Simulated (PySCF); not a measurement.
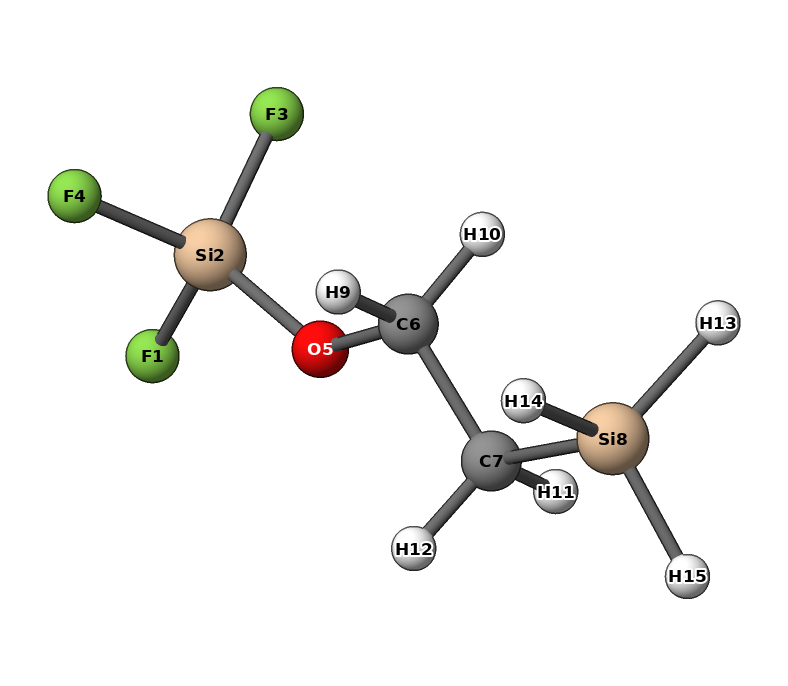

The questions are on isotropic NMR shieldings of the H atoms. Computed geometry: GFN2-xTB optimisation. No frequency run is at hand to confirm it as a minimum. Properties computed with GIAO PBE0/pcSseg-1 NMR shielding, non-relativistic, gas phase (PySCF 2.14.0).

**Which H atom is the most shielded (lowest chemical shift)?**

H11, H12 (30.33 ppm).

**Which H atom is the least shielded (highest chemical shift)?**

H9, H10 (27.48 ppm).

**How wide is the range of H shifts?**

2.85 ppm.

Give the isotropic NMR shieldings of the H atoms atom by atom.

```csv
atom,σ (ppm)
H9,27.48
H10,27.48
H11,30.33
H12,30.33
H13,27.99
H14,27.99
H15,27.79
```

The geometry is semi-empirical. Around Si such bond lengths and angles can be off by a tenth of an ångström or more and by several degrees, and values that hang on the shape move with them.

Run time: the PBE0/pcSseg-1 NMR shielding run behind this (15 atoms in its input) took 53 s on one thread of Arm Neoverse N1, with a peak memory of 0.82 GiB. The host was shared with other jobs.
